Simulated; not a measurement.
# Gate voltage at the highest density: 1T-PbSeTe monolayer

A layer charged from two gates alike needs a voltage that grows with the carrier density; the slope is e over the total capacitance.

Set-up. Plane waves with PAW datasets (the program's set soft_2), PBE-D3(BJ); isolated slab, charged sheets 4 Å from the outer atoms behind model barriers, atoms held, Fermi-Dirac smearing of 0.02585 eV. The voltage is that of the gates (their mean) against the layer's Fermi level, from the uncharged case, which has no gap over 0.05 eV.

```
  run  added electrons (10¹³ per cm²)  gate voltage (V)
run 1                            1.00              0.26
run 2                            2.00              0.52
run 3                            4.00              1.04
run 4                            7.00              1.82
run 5                           11.00                 ?
```

**Question.** What value belongs in the row marked “?”, and how far can the other rows tell?

A least-squares line through the 4 rows shown has slope 0.2600 and intercept 0.0000; no row lies more than 0.01 V off it. The capacitance is 1.602/0.2600 = 6.16 µF/cm², against 4.43 µF/cm² for plates 4 Å apart in vacuum on both sides; it is the larger, as where the added charge has its centre outside the outer atoms (not examined here). At 11.00 it gives 0.2600 × 11.00 + 0.0000 = 2.86 V, beyond the rows fitted. Rounding and scatter of the rows alone allow about ±0.012 V there.

The run itself gives 2.86 V: a miss of 0.00 V, or 0.0 % of the value. The line holds within the rounding of the rows.

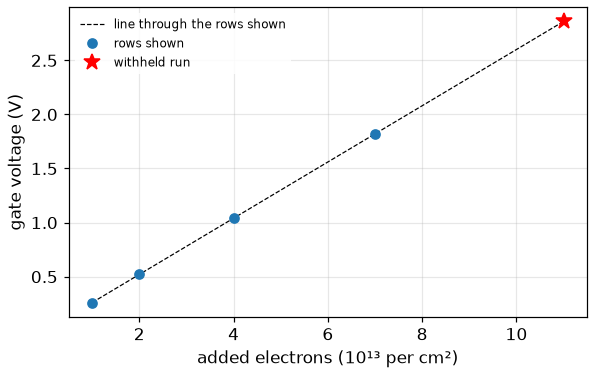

The fit and the withheld run.

**Limits.** The gates are model sheets, not atoms, and low densities sample few k-points. Spin-orbit coupling is left out, which changes the bands of elements this heavy.

Measured cost of this study's runs, whether or not they are used above (PBE-D3(BJ), TePbSe, 3 atoms, cutoff 420 eV), all on 8 threads of Intel Xeon Platinum 8175M at 2.50GHz (Skylake/Cascade Lake), shared host:

| run | charge | k-mesh | wall time |
| --- | --- | --- | --- |
| cell relaxation | 0 | 12×12×1 | 46 s |
| SCF, bands and DOS | 0 | 42×42×1 | 49 s |
| SCF | -0.01307 | 42×42×1 | 47 s |
| SCF | -0.026142 | 42×42×1 | 46 s |
| SCF | -0.052282 | 42×42×1 | 48 s |
| SCF | -0.091494 | 42×42×1 | 50 s |
| SCF | -0.143776 | 42×42×1 | 52 s |
| SCF, bands and DOS | +0.026142 | 42×42×1 | 58 s |
| SCF, bands and DOS | +0.078424 | 42×42×1 | 62 s |
| relaxation of atoms | +0.078424 | 18×18×1 | 34 s |
| relaxation of atoms | +0.026142 | 18×18×1 | 34 s |

[Logs are printed without paths, hosts, clocks, repeated set-up lines and the standing remarks that a program may print on its own settings, such as how far it seeks lower states.]
